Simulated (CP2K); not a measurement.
**C3H4BrS− (SMILES C/C(Br)=C\[S-]): RM1**

Aim: the vertical singlet–triplet gap of C3H4BrS− at RM1, from 2 runs. 

Program for the calculation: CP2K 2026.2.

2 further runs of the same task are left out: 2 set aside as unsound or not needed.

**1. The molecule**

The species is C3H4BrS− (9 atoms), meant as a singlet with charge -1. SMILES: `C/C(Br)=C\[S-]`. Geometry: relaxed at GFN2-xTB.

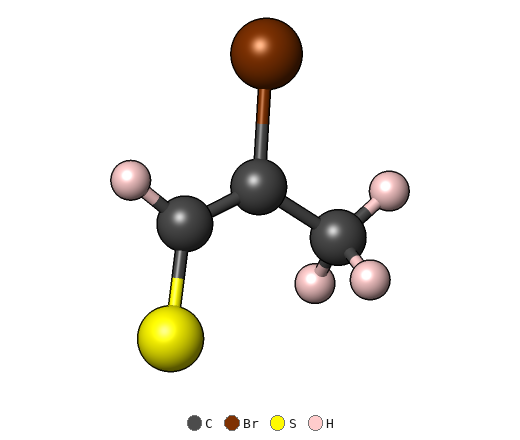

The structure, seen from a chosen angle (carbon dark grey, bromine brown, sulfur yellow, hydrogen pink).

**2. Energy and forces at RM1**

The input, molecule.xyz:

```xyz
9

C     -0.055290    -0.773240    -0.861460
C     -0.201230     0.463270    -0.038270
Br    -1.148870     1.930650    -0.904530
C      0.251930     0.644430     1.207920
S      1.092020    -0.560210     2.061830
H     -0.517990    -0.661430    -1.841310
H      1.003520    -1.013560    -0.993870
H     -0.513800    -1.622480    -0.346840
H      0.089710     1.592570     1.716540
```

The input, calc.inp:

```
&GLOBAL
 PROJECT calc
 RUN_TYPE ENERGY_FORCE
 PRINT_LEVEL MEDIUM
&END GLOBAL

&FORCE_EVAL
 METHOD Quickstep
 &DFT
  CHARGE -1
  MULTIPLICITY 1
  # Quickstep
  &QS
   METHOD RM1
   EPS_DEFAULT 1.0E-10
   &SE
    &COULOMB
     CUTOFF [angstrom] 50
     RC_RANGE [angstrom] 0
    &END COULOMB
    &EXCHANGE
     CUTOFF [angstrom] 50
     RC_RANGE [angstrom] 0
    &END EXCHANGE
   &END SE
  &END QS
  &POISSON
   PERIODIC NONE
   POISSON_SOLVER ANALYTIC
  &END POISSON
  &SCF
   SCF_GUESS ATOMIC
   EPS_SCF 1.0E-06
   MAX_SCF 80
   ADDED_MOS 8
   &DIAGONALIZATION
    ALGORITHM STANDARD
   &END DIAGONALIZATION
   &MIXING
    METHOD DIRECT_P_MIXING
    ALPHA 0.4
   &END MIXING
  &END SCF
  &PRINT
   &MOMENTS
    PERIODIC F
    REFERENCE COM
    MAX_MOMENT 1
   &END MOMENTS
   &MO ON
    ENERGIES T
    OCCUPATION_NUMBERS T
    NDIGITS 6
    &EACH
     QS_SCF 0
    &END EACH
    ADD_LAST NUMERIC
   &END MO
   &HIRSHFELD OFF
   &END HIRSHFELD
  &END PRINT
 &END DFT
 &SUBSYS
  &CELL
   ABC [angstrom] 14.2 15.6 15.9
   PERIODIC NONE
  &END CELL
  &TOPOLOGY
   COORD_FILE_NAME molecule.xyz
   COORD_FILE_FORMAT XYZ
   &CENTER_COORDINATES
   &END CENTER_COORDINATES
  &END TOPOLOGY
 &END SUBSYS
 &PRINT
  &FORCES ON
  &END FORCES
 &END PRINT
&END FORCE_EVAL
```

The run is started by

```
OMP_NUM_THREADS=1 cp2k.psmp calc.inp > calc.out
```

Log:

```text
CP2K| version string:                                       CP2K version 2026.2
[...]
 GLOBAL| Method name                                                        CP2K
[...]
 GLOBAL| Run type                                                   ENERGY_FORCE
[...]
                             - Atoms:                                          9
[...]
                             - Spherical basis functions:                     24
[...]
 Number of electrons:                                                         30
[...]
     1 P_Mix/Diag. 0.40E+00    0.0     0.80529696       -30.3764097120 -3.04E+01
[...]
    17 DIIS/Diag.  0.23E-06    0.0     0.00000051       -36.0219742448 -7.84E-12
  *** SCF run converged in    17 steps ***
  Core-core repulsion energy [eV]:                           1926.88997367454203
  Core Hamiltonian energy [eV]:                             -1621.78458922745699
  Two-electron integral energy [eV]:                        -2570.62630578414246
  Electronic energy [eV]:                                   -2907.09774211952799
  Total energy [eV]:                                         -980.20776844498596
  Atomic reference energy [eV]:                               979.25513788315789
  Heat of formation [kcal/mol]:                               -21.96818437770110
[...]
 SE_DIPOLE| Moment [Debye]          4.69500595      -4.78118463       6.62603586
 SE_DIPOLE| Derivative [a.u.]       0.00000000       0.00000000       0.00000000
 ENERGY| Total FORCE_EVAL ( QS ) energy [hartree]            -36.021974244754695
 FORCES| Atomic forces [hartree/bohr]
 FORCES|   Atom     x               y               z               |f|
 FORCES|      1 -4.51470031E-03  2.43622195E-02  1.23809511E-02   2.76981625E-02
 FORCES|      2  1.48658984E-02 -2.96993400E-02  7.08700731E-03   3.39598499E-02
 FORCES|      3 -7.14291959E-03  1.01856197E-02 -7.32132225E-03   1.44350237E-02
 FORCES|      4 -3.77677639E-04 -5.40161886E-03 -6.21495088E-03   8.24292067E-03
 FORCES|      5 -3.17154153E-03  5.79929113E-03 -1.95975698E-03   6.89428028E-03
 FORCES|      6 -1.61930755E-03 -1.88850661E-03 -5.58548664E-03   6.11443172E-03
 FORCES|      7  3.98419013E-03 -1.33659769E-03 -2.02170257E-03   4.66342639E-03
 FORCES|      8 -2.43330247E-03 -3.97375601E-03  7.14046467E-04   4.71397497E-03
 FORCES|      9  4.09360520E-04  1.95268891E-03  2.92121446E-03   3.53752229E-03
 FORCES| Sum    -3.26128013E-16  1.94289029E-15 -5.98479599E-16
 FORCES| Total atomic force                                       2.05897062E-15
[...]
```

Run time: 0.86 s. Hardware: 1 thread of Intel Xeon 6975P-C (Granite Rapids), shared host; peak memory 0.18 GiB.

**3. The triplet**

molecule.xyz is that of step 2.

The input, qs.inp:

```
&global
  project_name qs
  run_type ENERGY_FORCE
  print_level MEDIUM
&end

&force_eval
  method QS
  &dft
    charge -1
    multiplicity 3
    lsd T
    &qs
      method RM1
      eps_default 1.0E-10
      &se
        &coulomb
          cutoff [angstrom] 50
          rc_range [angstrom] 0
        &end
        &exchange
          cutoff [angstrom] 50
          rc_range [angstrom] 0
        &end
      &end
    &end
    &poisson
      periodic NONE
      poisson_solver ANALYTIC
    &end
    &scf
      scf_guess ATOMIC
      eps_scf 1.0E-06
      max_scf 50
      &ot
        minimizer CG
        preconditioner FULL_SINGLE_INVERSE
      &end
      &outer_scf
        eps_scf 1.0E-06
        max_scf 10
      &end
    &end
    &print
      &moments
        periodic F
        reference COM
        max_moment 1
      &end
      &mo_cubes
        nlumo 5
        nhomo -1
        write_cube F
      &end
      &hirshfeld OFF
      &end
    &end
  &end
  &subsys
    &cell
      abc 14.2 15.6 15.9
      periodic NONE
    &end
    &topology
      coord_file_name molecule.xyz
      coord_file_format XYZ
      &center_coordinates
      &end
    &end
  &end
  &print
    &forces ON
    &end
  &end
&end
```

The run is started by

```
OMP_NUM_THREADS=1 cp2k.psmp qs.inp > qs.out
```

Log:

```text
CP2K| version string:                                       CP2K version 2026.2
[...]
 GLOBAL| Method name                                                        CP2K
[...]
 GLOBAL| Run type                                                   ENERGY_FORCE
[...]
                             - Atoms:                                          9
[...]
                             - Spherical basis functions:                     24
[...]
 Number of electrons:                                                         16
[...]
     1 OT CG       0.80E-01    0.0     0.11977893       -31.5768688792 -3.16E+01
[...]
    18 OT CG       0.56E+00    0.0     0.00000069       -35.9760149366 -2.73E-10
  *** SCF run converged in    18 steps ***
  Core-core repulsion energy [eV]:                           1926.88997367454203
  Core Hamiltonian energy [eV]:                             -1627.57807349283371
  Two-electron integral energy [eV]:                        -2556.53810450349465
  Electronic energy [eV]:                                   -2905.84712574458081
  Total energy [eV]:                                         -978.95715207003877
  Atomic reference energy [eV]:                               979.25513788315789
  Heat of formation [kcal/mol]:                                 6.87171664110495
[...]
 SE_DIPOLE| Moment [Debye]          1.65602079      -1.23165532       2.77063854
 SE_DIPOLE| Derivative [a.u.]       0.00000000       0.00000000       0.00000000
 *** WARNING in qs_scf_post_se.F:140 :: Printing of MO cube files not ***
 *** implemented for Semi-Empirical method.                           ***
 ENERGY| Total FORCE_EVAL ( QS ) energy [hartree]            -35.976014936747184
 FORCES| Atomic forces [hartree/bohr]
 FORCES|   Atom     x               y               z               |f|
 FORCES|      1  3.45844907E-04  1.93392759E-02  1.92543606E-02   2.72920795E-02
 FORCES|      2  3.07911924E-03 -4.01589717E-02 -3.07000647E-02   5.06430445E-02
 FORCES|      3 -1.85918193E-02  2.84978115E-02 -1.72848930E-02   3.81647551E-02
 FORCES|      4  2.67504455E-02 -2.14395197E-02  4.30220804E-02   5.50103512E-02
 FORCES|      5 -1.16504202E-02  1.94917333E-02 -9.19612576E-03   2.44995650E-02
 FORCES|      6 -1.67449581E-03 -7.04475642E-04 -4.62566519E-03   4.96960769E-03
 FORCES|      7  3.88144314E-03 -1.84729083E-03 -2.83958012E-03   5.15182487E-03
 FORCES|      8 -2.59143449E-03 -4.54781569E-03 -1.07504393E-04   5.23542906E-03
 FORCES|      9  4.51316989E-04  1.36925286E-03  2.47739230E-03   2.86635884E-03
 FORCES| Sum     2.77555756E-16  8.46545056E-16 -1.76941795E-16
 FORCES| Total atomic force                                       9.08286369E-16
[...]
```

Wall time 1.8 s (1 thread of Intel Xeon 6975P-C (Granite Rapids), shared host); peak memory 0.19 GiB.

**4. Summary of results**

Level: RM1.

```
                                          quantity           value
                             singlet: total energy    -36.02197 Eh
                              singlet: HOMO energy        -3.16 eV
                              singlet: LUMO energy         4.77 eV
                            singlet: HOMO–LUMO gap         7.93 eV
singlet: heat of formation at this unrelaxed shape  -22.0 kcal/mol
                 singlet: largest force on an atom      1.746 eV/Å
                             triplet: total energy    -35.97601 Eh
triplet: heat of formation at this unrelaxed shape    6.9 kcal/mol
                 triplet: largest force on an atom      2.829 eV/Å
  vertical energy of the triplet above the singlet        1.251 eV
```

What this shows: At this shape the triplet lies 1.25 eV (29 kcal/mol) above the singlet. The largest force (singlet) is 1.75 eV/Å: the shape isn't a stationary point for this species at this level.
